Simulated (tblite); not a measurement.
## C$_{3}$H$_{6}$N$_{2}$: saddle-point search

C$_{3}$H$_{6}$N$_{2}$, computed with GFN2-xTB saddle search (eigenvector following) and harmonic vibrations, gas phase (tblite 0.8.0).

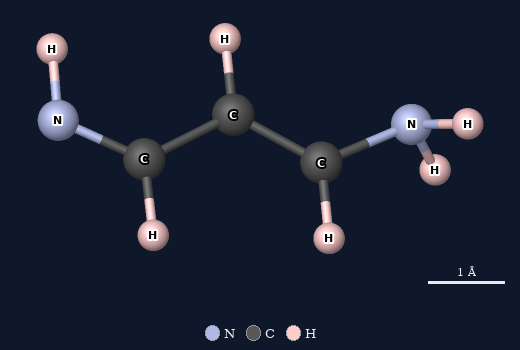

Figure 1. The structure as given in the input (ball-and-stick view, seen at a tilt).

Results in brief

```tsv
quantity	value
outcome	converged
total energy	−414.8158 eV
point group	Cs
hardware	1 CPU thread, shared host
wall time	0.63 s
peak memory	0.19 GiB
```

Input
```
{"job": {"xc": "GFN2-xTB", "basis": "xTB", "kind": "saddle"}, "charge": 0, "multiplicity": 1}
N     -2.619614     0.473561     0.037128
C     -1.575480    -0.231651    -0.017860
C     -0.195705     0.221428     0.014894
C      0.841961    -0.614666    -0.045351
N      2.215840    -0.254543    -0.018490
H     -2.448876     1.477274     0.112855
H     -1.723073    -1.305304    -0.098765
H     -0.036787     1.292552     0.093045
H      0.677786    -1.684151    -0.122891
H      2.684209    -0.583671    -0.858996
H      2.683244    -0.701408     0.766348
```

The first line tells a small driver script what to run in tblite; the rest is the geometry in Å.

Run as:
```bash
OMP_NUM_THREADS=1 python <driver script> task.json out
```

The program's output
```
step      E/eV     max force
  0    -414.77953   0.5289
  1    -414.81576   0.0359
  2    -414.81583   0.0042
  3    -414.81583   0.0010
lowest wavenumbers (cm-1): -384.7 115.8 202.4 257.1 476.2 497.8
```

Trajectory as extended XYZ (Å, eV, eV/Å), 4 frames, from step=0 to step=3
```
11
Properties=species:S:1:pos:R:3:forces:R:3 step=0 energy=-414.77953
N    -2.6196    0.4736    0.0371    0.0140  -0.0110  -0.0020
C    -1.5755   -0.2317   -0.0179    0.0490  -0.0280   0.0000
C    -0.1957    0.2214    0.0149    0.3370   0.1580   0.0120
C     0.8420   -0.6147   -0.0454    0.1850  -0.2070  -0.0150
N     2.2158   -0.2545   -0.0185   -0.0830   0.5210   0.0380
H    -2.4489    1.4773    0.1129    0.0120  -0.0110  -0.0010
H    -1.7231   -1.3053   -0.0988   -0.0260  -0.0250  -0.0020
H    -0.0368    1.2926    0.0930    0.0700  -0.1150  -0.0080
H     0.6778   -1.6842   -0.1229   -0.4170  -0.2870  -0.0220
H     2.6842   -0.5837   -0.8590   -0.0710   0.0020  -0.0050
H     2.6832   -0.7014    0.7663   -0.0710   0.0020   0.0060
11
Properties=species:S:1:pos:R:3:forces:R:3 step=1 energy=-414.81576
N    -2.6022    0.4919    0.0369    0.0210  -0.0020   0.0000
C    -1.5728   -0.2357   -0.0172   -0.0100   0.0070   0.0010
C    -0.1840    0.1877    0.0139   -0.0160   0.0110   0.0010
C     0.8352   -0.6672   -0.0491    0.0350   0.0080   0.0000
N     2.1799   -0.2198   -0.0159    0.0210  -0.0250  -0.0030
H    -2.4064    1.4913    0.1109   -0.0010  -0.0120  -0.0010
H    -1.7472   -1.3066   -0.0964    0.0020   0.0110   0.0010
H     0.0171    1.2485    0.0923   -0.0040  -0.0240  -0.0020
H     0.6428   -1.7401   -0.1285   -0.0100   0.0050   0.0010
H     2.6707   -0.5202   -0.8555   -0.0200   0.0100   0.0170
H     2.6703   -0.6404    0.7706   -0.0190   0.0110  -0.0140
11
Properties=species:S:1:pos:R:3:forces:R:3 step=2 energy=-414.81583
N    -2.6015    0.4911    0.0367   -0.0010   0.0010   0.0000
C    -1.5720   -0.2358   -0.0172    0.0000   0.0000   0.0000
C    -0.1838    0.1884    0.0141   -0.0010  -0.0010   0.0000
C     0.8360   -0.6660   -0.0489   -0.0030  -0.0030   0.0000
N     2.1806   -0.2206   -0.0160    0.0010   0.0010   0.0000
H    -2.4063    1.4903    0.1107    0.0000   0.0000   0.0000
H    -1.7457   -1.3065   -0.0965    0.0000   0.0000   0.0000
H     0.0164    1.2487    0.0925    0.0010   0.0010   0.0000
H     0.6408   -1.7385   -0.1281    0.0000   0.0010   0.0000
H     2.6695   -0.5207   -0.8559    0.0010   0.0000  -0.0010
H     2.6695   -0.6411    0.7706    0.0010   0.0000   0.0000
11
Properties=species:S:1:pos:R:3:forces:R:3 step=3 energy=-414.81583
N    -2.6015    0.4914    0.0367    0.0000   0.0000   0.0000
C    -1.5723   -0.2358   -0.0172    0.0000   0.0000   0.0000
C    -0.1839    0.1880    0.0142    0.0000   0.0000   0.0000
C     0.8359   -0.6664   -0.0490    0.0000  -0.0010   0.0000
N     2.1804   -0.2204   -0.0160    0.0000   0.0000   0.0000
H    -2.4058    1.4906    0.1106    0.0000   0.0000   0.0000
H    -1.7463   -1.3065   -0.0964    0.0000   0.0000   0.0000
H     0.0165    1.2482    0.0926    0.0000   0.0000   0.0000
H     0.6411   -1.7389   -0.1283    0.0000   0.0000   0.0000
H     2.6696   -0.5202   -0.8559    0.0000   0.0000   0.0000
H     2.6696   -0.6406    0.7706    0.0000   0.0000   0.0000
```

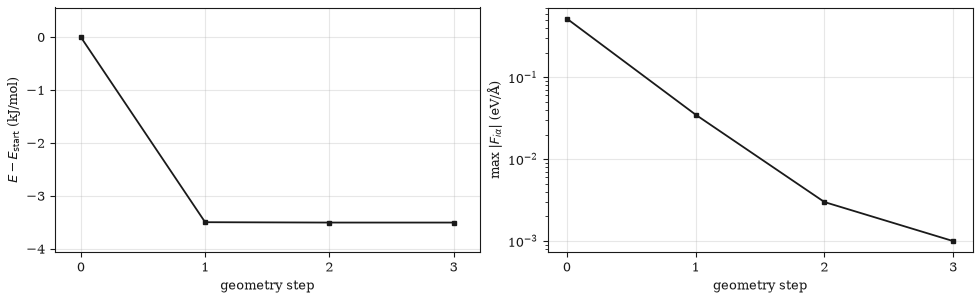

Figure 2. Progress of the saddle-point search, step by step (steps are counted from 0).

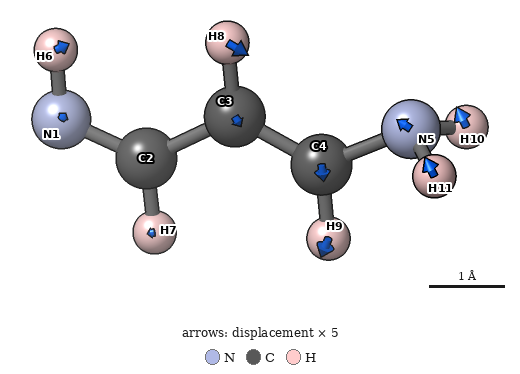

Figure 3. The starting structure with the displacements as blue arrows, magnified 5 times (ball-and-stick view, seen at a tilt). The two geometries are laid on each other by the best rigid fit. The largest move after the best rigid fit is that of H8, 0.069 Å. Largest moves by element: H 0.069 Å, C 0.052 Å, N 0.049 Å. Among the contacts that change: C4–H9 1.085 → 1.093 Å. Among the angles that change: N5–C4–H9 113.4° → 118.7°, C3–C4–N5 126.3° → 121.6°. After 3 geometry steps the energy has fallen by 3.50 kJ/mol. The largest force component goes from 0.52 to 0.001 eV/Å. (Atoms are counted from 1 in the order of the input.)

Hardware: one thread of Arm Neoverse V2. The machine was shared with other jobs.
